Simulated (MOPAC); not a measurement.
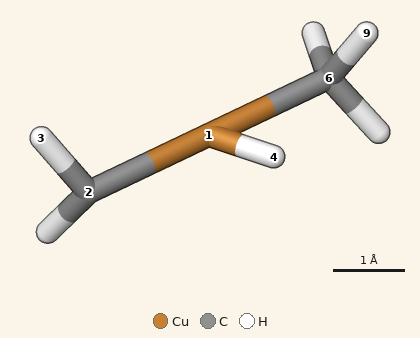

*The starting structure (stick view, seen at a tilt; atoms are numbered from 1 in the order of the input). Sticks mark near contacts.*

## Run report: C2H6Cu, geometry relaxation (part 1 of 2)

- system: C2H6Cu, multiplicity 2
- method: PM6-D3, unrestricted, dispersion D3 (MOPAC 23.2.5)

### Input file (mol.mop)
```
CYCLES=200 GNORM=0.2 UHF DOUBLET PM6-D3 AUX(PRECISION=6) THREADS=1
PM6-D3 optimise

Cu    -0.000380 +1    -0.000180 +1     0.000110 +1
C     -0.003480 +1    -0.014270 +1     2.046010 +1
H     -0.437410 +1     0.901540 +1     2.465530 +1
H      0.941981 +1    -0.076480 +1    -0.471499 +1
H     -0.583110 +1    -0.852130 +1     2.451970 +1
C      0.003420 +1     0.014320 +1    -2.045940 +1
H     -1.011570 +1     0.019380 +1    -2.461450 +1
H      0.511810 +1    -0.862460 +1    -2.465150 +1
H      0.512940 +1     0.896430 +1    -2.452260 +1
```

Launched with:
```bash
mopac mol.mop
```

### Output
```
MOPAC v23.2.5
PM6-D3 CALCULATION RESULTS

 *  PM6-D3     - CORRECT DISPERSION USING D3 METHOD
 *  DOUBLET    - SPIN STATE DEFINED AS A DOUBLET
 *  UHF        - UNRESTRICTED HARTREE-FOCK CALCULATION
 *  THREADS=1  - MULTI-THREADING NOT USED
 *  CYCLES=    - DO A MAXIMUM OF 200 STEPS
 *  GNORM      - EXIT WHEN GRADIENT NORM DROPS BELOW 0.200
 *  AUX        - OUTPUT AUXILIARY INFORMATION
CYCLES=200 GNORM=0.2 UHF DOUBLET PM6-D3 AUX(PRECISION=6) THREADS=1
 PM6-D3 optimise

   ATOM   CHEMICAL          X               Y               Z
  NUMBER   SYMBOL      (ANGSTROMS)     (ANGSTROMS)     (ANGSTROMS)

     1      Cu         -0.00038000  *  -0.00018000  *   0.00011000  *
     2       C         -0.00348000  *  -0.01427000  *   2.04601000  *
     3       H         -0.43741000  *   0.90154000  *   2.46553000  *
     4       H          0.94198100  *  -0.07648000  *  -0.47149900  *
     5       H         -0.58311000  *  -0.85213000  *   2.45197000  *
     6       C          0.00342000  *   0.01432000  *  -2.04594000  *
     7       H         -1.01157000  *   0.01938000  *  -2.46145000  *
     8       H          0.51181000  *  -0.86246000  *  -2.46515000  *
     9       H          0.51294000  *   0.89643000  *  -2.45226000  *

          CARTESIAN COORDINATES

    NO.       ATOM           X           Y           Z

     1        Cu         -0.0004     -0.0002      0.0001
     2         C         -0.0035     -0.0143      2.0460
     3         H         -0.4374      0.9015      2.4655
     4         H          0.9420     -0.0765     -0.4715
     5         H         -0.5831     -0.8521      2.4520
     6         C          0.0034      0.0143     -2.0459
     7         H         -1.0116      0.0194     -2.4615
     8         H          0.5118     -0.8625     -2.4651
     9         H          0.5129      0.8964     -2.4523

           Empirical Formula: C2 H6 Cu  =     9 atoms

      MOLECULAR POINT GROUP   :   Cs

 DOUBLET STATE CALCULATION

          UHF CALCULATION, NO. OF ALPHA ELECTRONS =   13
                           NO. OF BETA  ELECTRONS =   12

          Geometry optimization using EF

          DIAGONAL MATRIX USED AS START HESSIAN
```

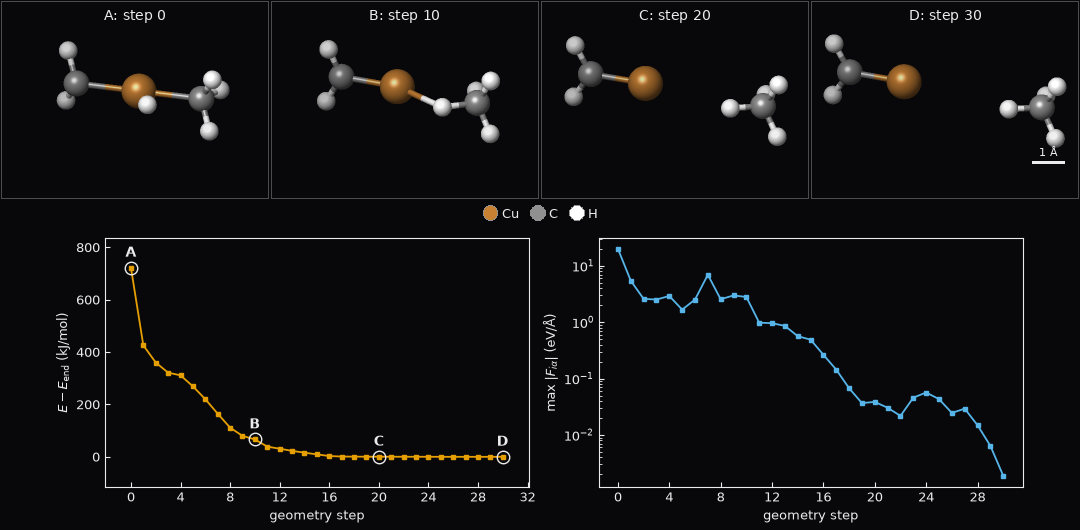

*Frames of the relaxation (ball-and-stick view, seen at a tilt) above the curves, on which the letters mark them (steps are counted from 0).*

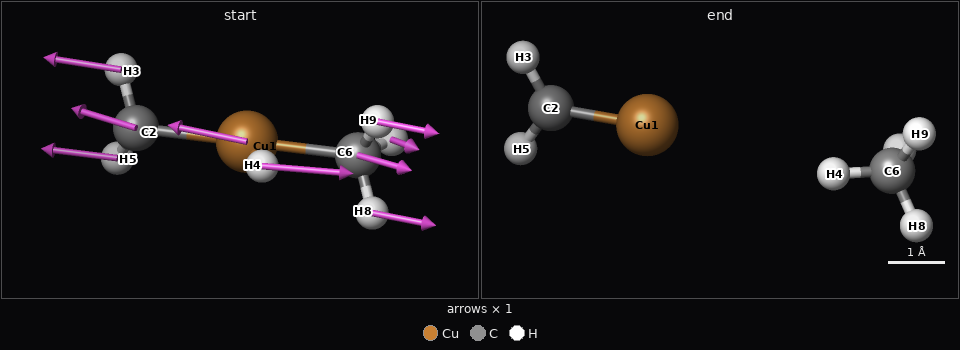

*Before (left) and after (right) the relaxation, at one scale (ball-and-stick view, seen at a tilt). The pink arrows give the displacements, at true length.*

After 30 geometry steps the energy has fallen by 722.1 kJ/mol. The largest force component goes from 20 to 0.0019 eV/Å. The largest move after the best rigid fit is that of H4, 1.66 Å. Largest moves by element: H 1.66 Å, Cu 1.53 Å, C 1.40 Å. Among the contacts that change: Cu1–H4 1.057 → 3.786 Å, Cu1–C6 2.046 → 4.672 Å, H4–C6 1.835 → 1.084 Å, Cu1–C2 2.046 → 1.855 Å. New bonds form: H4–C6 (1.84 → 1.08 Å). Bonds break: Cu1–C6 (2.05 → 4.67 Å), Cu1–H4 (1.06 → 3.79 Å). Among the angles that change: Cu1–C2–H3 112.2° → 121.8°, H3–C2–H5 106.7° → 116.3°, H7–C6–H8 106.7° → 109.4°. (Atoms are counted from 1 in the order of the input.)

```
 CYCLE:     1 TIME:   0.012 TIME LEFT:  2.00D  GRAD.:   721.060 HEAT:  257.7437
 CYCLE:     2 TIME:   0.004 TIME LEFT:  2.00D  GRAD.:   211.208 HEAT:  186.9153
 CYCLE:     3 TIME:   0.004 TIME LEFT:  2.00D  GRAD.:   109.741 HEAT:  171.2527
 CYCLE:     4 TIME:   0.004 TIME LEFT:  2.00D  GRAD.:    86.925 HEAT:  161.9679
 CYCLE:     5 TIME:   0.004 TIME LEFT:  2.00D  GRAD.:   101.249 HEAT:  159.5586
 CYCLE:     6 TIME:   0.004 TIME LEFT:  2.00D  GRAD.:    90.901 HEAT:  149.5130
 CYCLE:     7 TIME:   0.004 TIME LEFT:  2.00D  GRAD.:   110.495 HEAT:  137.7957
 CYCLE:     8 TIME:   0.004 TIME LEFT:  2.00D  GRAD.:   201.385 HEAT:  124.5232
 CYCLE:     9 TIME:   0.004 TIME LEFT:  2.00D  GRAD.:   133.473 HEAT:  111.8285
 CYCLE:    10 TIME:   0.004 TIME LEFT:  2.00D  GRAD.:   116.921 HEAT:  104.3118
 CYCLE:    11 TIME:   0.004 TIME LEFT:  2.00D  GRAD.:   113.690 HEAT:  101.0363
 CYCLE:    12 TIME:   0.004 TIME LEFT:  2.00D  GRAD.:    46.215 HEAT:  94.48473
 CYCLE:    13 TIME:   0.004 TIME LEFT:  2.00D  GRAD.:    41.361 HEAT:  92.56739
 CYCLE:    14 TIME:   0.000 TIME LEFT:  2.00D  GRAD.:    38.001 HEAT:  90.61979
 CYCLE:    15 TIME:   0.004 TIME LEFT:  2.00D  GRAD.:    31.206 HEAT:  88.94448
 CYCLE:    16 TIME:   0.004 TIME LEFT:  2.00D  GRAD.:    22.639 HEAT:  87.42628
 CYCLE:    17 TIME:   0.004 TIME LEFT:  2.00D  GRAD.:    16.193 HEAT:  85.90017
 CYCLE:    18 TIME:   0.004 TIME LEFT:  2.00D  GRAD.:     6.402 HEAT:  85.44151
 CYCLE:    19 TIME:   0.000 TIME LEFT:  2.00D  GRAD.:     3.334 HEAT:  85.31700
 CYCLE:    20 TIME:   0.004 TIME LEFT:  2.00D  GRAD.:     1.903 HEAT:  85.27160
 CYCLE:    21 TIME:   0.004 TIME LEFT:  2.00D  GRAD.:     1.759 HEAT:  85.25512
 CYCLE:    22 TIME:   0.004 TIME LEFT:  2.00D  GRAD.:     1.333 HEAT:  85.24437
 CYCLE:    23 TIME:   0.000 TIME LEFT:  2.00D  GRAD.:     1.326 HEAT:  85.23652
 CYCLE:    24 TIME:   0.004 TIME LEFT:  2.00D  GRAD.:     1.616 HEAT:  85.22441
 CYCLE:    25 TIME:   0.000 TIME LEFT:  2.00D  GRAD.:     1.811 HEAT:  85.20517
 CYCLE:    26 TIME:   0.004 TIME LEFT:  2.00D  GRAD.:     1.902 HEAT:  85.17360
 CYCLE:    27 TIME:   0.004 TIME LEFT:  2.00D  GRAD.:     1.153 HEAT:  85.17024
 CYCLE:    28 TIME:   0.000 TIME LEFT:  2.00D  GRAD.:     0.897 HEAT:  85.16786
 CYCLE:    29 TIME:   0.004 TIME LEFT:  2.00D  GRAD.:     0.519 HEAT:  85.16721
 CYCLE:    30 TIME:   0.004 TIME LEFT:  2.00D  GRAD.:     0.271 HEAT:  85.16686
 CYCLE:    31 TIME:   0.000 TIME LEFT:  2.00D  GRAD.:     0.123 HEAT:  85.16670

     GRADIENT =  0.12334 IS LESS THAN CUTOFF =  0.20000

 -------------------------------------------------------------------------------
 CYCLES=200 GNORM=0.2 UHF DOUBLET PM6-D3 AUX(PRECISION=6) THREADS=1
 PM6-D3 optimise

     GEOMETRY OPTIMISED USING EIGENVECTOR FOLLOWING (EF).
     SCF FIELD WAS ACHIEVED

                              PM6-D3 CALCULATION

          FINAL HEAT OF FORMATION =         85.16670 KCAL/MOL =     356.33745 KJ/MOL

          COSMO AREA              =        121.35 SQUARE ANGSTROMS
          COSMO VOLUME            =         87.72 CUBIC ANGSTROMS

          GRADIENT NORM           =          0.12334          =       0.04111 PER ATOM
          IONIZATION POTENTIAL    =          8.639427 EV
          ALPHA SOMO LUMO (EV)    =         -8.639  3.153
          BETA  SOMO LUMO (EV)    =         -8.785  1.814
          NO. OF ALPHA ELECTRONS  =         13
          NO. OF BETA  ELECTRONS  =         12
          MOLECULAR WEIGHT        =         93.6154         POINT GROUP:  C1

          MOLECULAR DIMENSIONS (Angstroms)

            Atom       Atom       Distance
            H     8    H     3     7.91147
            H     9    H     5     3.46799
            H     7    H     4     1.65144

          SCF CALCULATIONS        =         33

          WALL-CLOCK TIME         =      0.117 SECONDS
          COMPUTATION TIME        =      0.074 SECONDS

   ATOM   CHEMICAL          X               Y               Z
  NUMBER   SYMBOL      (ANGSTROMS)     (ANGSTROMS)     (ANGSTROMS)

     1      Cu         -0.11003362  *   0.02395115  *   0.98607046  *
     2       C         -0.36474075  *  -0.00050147  *   2.82323001  *
     3       H         -0.37129918  *   0.89413870  *   3.40184544  *
     4       H          0.85091745  *  -0.05681631  *  -2.67516563  *
     5       H         -0.51219836  *  -0.91010450  *   3.35808825  *
     6       C          0.39535028  *  -0.01974065  *  -3.65822739  *
     7       H         -0.68493891  *  -0.01384047  *  -3.56047640  *
     8       H          0.70108085  *  -0.88915437  *  -4.23105877  *
     9       H          0.71588507  *   0.88049904  *  -4.17216683  *

                             CARTESIAN COORDINATES

   1   Cu       -0.110033625     0.023951151     0.986070461
   2    C       -0.364740747    -0.000501467     2.823230008
   3    H       -0.371299182     0.894138696     3.401845437
   4    H        0.850917453    -0.056816305    -2.675165633
   5    H       -0.512198360    -0.910104503     3.358088253
   6    C        0.395350285    -0.019740646    -3.658227393
   7    H       -0.684938907    -0.013840468    -3.560476400
   8    H        0.701080847    -0.889154373    -4.231058772
   9    H        0.715885074     0.880499045    -4.172166826

           Empirical Formula: C2 H6 Cu  =     9 atoms

      MOLECULAR POINT GROUP   :   C1

          ALPHA EIGENVALUES
 -25.37305 -22.23308 -13.86756 -13.83012 -13.81703 -13.76984 -12.73535 -11.12521
 -10.39105 -10.39087 -10.38379  -8.86545  -8.63943   3.15288   5.83269   5.85640
   5.86530   6.81813   7.05644   7.08657 126.41915 126.44735 126.47210

           BETA EIGENVALUES
 -25.37307 -21.81074 -13.86742 -13.83010 -13.81704 -13.46453 -12.48710 -10.85015
 -10.54072 -10.54068 -10.50582  -8.78463   1.81364   3.48249   5.83274   5.85639
   5.86529   7.07663   7.08597   7.31117 126.27709 126.30462 126.36629

              NET ATOMIC CHARGES AND DIPOLE CONTRIBUTIONS

  ATOM NO.   TYPE          CHARGE      No. of ELECS.   s-Pop       p-Pop       d-Pop
    1         Cu           0.247109       10.7529     0.86187     0.00037     9.89065
    2          C          -0.472493        4.4725     1.18320     3.28929
    3          H           0.112668        0.8873     0.88733
    4          H           0.159396        0.8406     0.84060
    5          H           0.112655        0.8873     0.88734
    6          C          -0.652807        4.6528     1.07701     3.57579
    7          H           0.163365        0.8366     0.83664
    8          H           0.165140        0.8349     0.83486
    9          H           0.164967        0.8350     0.83503
 DIPOLE           X         Y         Z       TOTAL
 POINT-CHG.     0.217     0.021    -1.612     1.627
 HYBRID        -0.022    -0.003     0.181     0.182
 SUM            0.194     0.018    -1.432     1.445

          ATOMIC ORBITAL ELECTRON POPULATIONS

     Atom    s        px        py        pz      x^2-y^2     xz        z^2       yz        xy
    1 Cu   0.86187   0.00003   0.00003   0.00031   1.99949   1.97271   1.92206   1.99645   1.99993
    2  C   1.18320   1.02782   1.10056   1.16091
    3  H   0.88733
    4  H   0.84060
    5  H   0.88734
    6  C   1.07701   1.19110   1.19465   1.19005
    7  H   0.83664
    8  H   0.83486
    9  H   0.83503

                    (SZ)    =    0.500000
                    (S**2)  =    0.760136

          ATOMIC ORBITAL SPIN POPULATIONS

    Atom   Total    s     px     py     pz   x^2-y^2  xz     z^2    yz     xy
         Atomic
    1 Cu -0.0521 -0.084  0.000  0.000  0.000  0.000  0.023  0.008  0.000  0.000
    2  C  1.1235  0.035  0.953  0.048  0.088
    3  H -0.0357 -0.036
    4  H  0.0000  0.000
    5  H -0.0357 -0.036
    6  C -0.0000 -0.000 -0.000 -0.000 -0.000
    7  H  0.0000  0.000
    8  H  0.0000  0.000
    9  H  0.0000  0.000

 *                    *
 * JOB ENDED NORMALLY *
 *                    *

 TOTAL JOB TIME:             0.12 SECONDS

 == MOPAC DONE ==
```

### Trajectory as extended XYZ (Å, eV, eV/Å), 31 frames, from step=0 to step=30
```
9
Properties=species:S:1:pos:R:3:forces:R:3 step=0 energy=11.17683
Cu   -0.0004   -0.0002    0.0001  -19.6553   1.5940   9.8771
C    -0.0035   -0.0143    2.0460   -2.6697   0.2326  -1.5660
H    -0.4374    0.9015    2.4655    1.2201  -0.4534  -0.1119
H     0.9420   -0.0765   -0.4715   20.0317  -1.6322  -8.5554
H    -0.5831   -0.8521    2.4520    1.2769   0.2458  -0.1035
C     0.0034    0.0143   -2.0459   -0.0640   0.0227  -0.6426
H    -1.0116    0.0194   -2.4615    0.2241  -0.0115   0.5998
H     0.5118   -0.8625   -2.4651   -0.1878   0.1911   0.2330
H     0.5129    0.8964   -2.4523   -0.1759  -0.1891   0.2694
9
Properties=species:S:1:pos:R:3:forces:R:3 step=1 energy=8.10541
Cu   -0.0523    0.0047    0.0417   -5.2697   0.4417   2.4171
C     0.0208   -0.0165    2.0097   -3.0012   0.2564  -0.6748
H    -0.4164    0.8964    2.4587    1.3072  -0.5139  -0.1684
H     1.0931   -0.0907   -0.5582    5.4462  -0.4594  -2.3921
H    -0.5611   -0.8515    2.4452    1.3729   0.2912  -0.1607
C     0.0349    0.0114   -2.0737   -0.4093   0.0703   0.1043
H    -1.0011    0.0181   -2.4611    0.4599  -0.0228   0.7219
H     0.5197   -0.8616   -2.4699    0.0556  -0.1335   0.0395
H     0.5203    0.8942   -2.4565    0.0383   0.0699   0.1133
9
Properties=species:S:1:pos:R:3:forces:R:3 step=2 energy=7.42622
Cu   -0.0558    0.0036    0.0465   -2.5959   0.2431   0.6992
C    -0.0224   -0.0084    1.9610   -1.7593  -0.1186  -0.7086
H    -0.3704    0.8685    2.4401    0.7483   0.4640   0.2753
H     1.1609   -0.0984   -0.6183    2.4491  -0.2067  -1.3261
H    -0.5133   -0.8381    2.4277    0.7911  -0.3364   0.1343
C     0.0322    0.0142   -2.0354    1.2188  -0.2183   0.0051
H    -0.9857    0.0163   -2.3623   -0.3608  -0.0089   0.3368
H     0.5246   -0.8727   -2.4780   -0.2973   0.4441   0.3193
H     0.5246    0.9009   -2.4533   -0.1940  -0.2624   0.2647
9
Properties=species:S:1:pos:R:3:forces:R:3 step=3 energy=7.02359
Cu   -0.0678    0.0111    0.0349   -0.6648   0.0617  -0.3506
C    -0.0807   -0.0138    1.8590   -1.5049   0.6233   2.5226
H    -0.2997    0.8885    2.4954    0.7401  -0.8298  -0.8994
H     1.2375   -0.1060   -0.7281   -0.1086  -0.0062  -0.6855
H    -0.4393   -0.8570    2.4592    0.6709   0.1996  -0.5003
C     0.0636    0.0009   -1.9681    0.8422   0.4510  -0.0739
H    -0.9954    0.0149   -2.2214   -0.0577  -0.0476   0.2831
H     0.5112   -0.8467   -2.4295    0.1363  -0.4965  -0.2871
H     0.5143    0.8874   -2.4077   -0.0536   0.0445  -0.0089
9
Properties=species:S:1:pos:R:3:forces:R:3 step=4 energy=6.91912
Cu   -0.0795    0.0098   -0.0051   -0.0740  -0.0067   2.9246
C    -0.1214   -0.0051    1.9586   -0.4102   0.1494  -2.2028
H    -0.2457    0.8784    2.4693    0.2343   0.7121   0.4906
H     1.2797   -0.1116   -0.8303   -1.0967   0.0933  -0.6169
H    -0.3855   -0.8660    2.4451    0.0862  -0.8502   0.5460
C     0.0962    0.0048   -1.9597    0.2904   0.0260  -0.2789
H    -1.0065    0.0132   -2.1497    0.4283  -0.0417   0.2349
H     0.5023   -0.8449   -2.4292    0.2773  -0.7790  -0.6117
H     0.5050    0.8789   -2.3925    0.2645   0.6968  -0.4856
9
Properties=species:S:1:pos:R:3:forces:R:3 step=5 energy=6.48350
Cu   -0.0741    0.0035    0.0525   -0.5166   0.0585   1.2283
C    -0.1673    0.0108    1.9283   -0.2013  -0.9839  -0.7099
H    -0.2119    0.8816    2.4457    0.0761   1.0278   0.8182
H     1.2489   -0.1096   -0.9435   -1.6733   0.1748  -1.6465
H    -0.3552   -0.8935    2.4460    0.1119  -0.0558   0.2141
C     0.1213    0.0143   -2.0105    1.1297  -0.9405   0.8335
H    -1.0079    0.0116   -2.0911    0.9013  -0.0208   0.2607
H     0.5015   -0.8745   -2.4935   -0.0753  -0.0142  -0.3550
H     0.5032    0.8949   -2.4281    0.2474   0.7540  -0.6435
9
Properties=species:S:1:pos:R:3:forces:R:3 step=6 energy=5.97539
Cu   -0.0738    0.0090    0.1027   -0.7941   0.0773  -0.4588
C    -0.1978    0.0029    1.8813   -0.2051  -0.2225   2.5185
H    -0.1868    0.9054    2.4561    0.0066  -0.1323   0.1268
H     1.1901   -0.1021   -1.0769   -1.8838   0.1737  -2.2935
H    -0.3331   -0.9091    2.4464    0.0625   0.3533  -0.0323
C     0.1492    0.0030   -2.0205    2.0761  -0.3779   0.0361
H    -0.9926    0.0103   -2.0593    1.2350  -0.0647   0.4018
H     0.5010   -0.9005   -2.5504   -0.3088   0.5050  -0.1182
H     0.5062    0.9297   -2.4822   -0.1884  -0.3120  -0.1802
9
Properties=species:S:1:pos:R:3:forces:R:3 step=7 energy=5.39984
Cu   -0.0789    0.0107    0.1947   -0.2044   0.0633  -4.3270
C    -0.2569    0.0066    1.8680   -0.1085  -0.3110   6.9465
H    -0.1399    0.9315    2.4704   -0.2866  -0.8426  -0.1688
H     1.0661   -0.0882   -1.3689   -0.1641   0.0109  -0.4202
H    -0.2919   -0.9460    2.4651   -0.1306   1.1540  -0.3781
C     0.2215   -0.0043   -2.1119   -0.4438  -0.0960  -0.7538
H    -0.9540    0.0061   -1.9922    2.0773  -0.0866  -0.0386
H     0.4957   -0.9364   -2.6490   -0.4252   0.7109  -0.4240
H     0.5043    0.9652   -2.5612   -0.3142  -0.6030  -0.4361
```
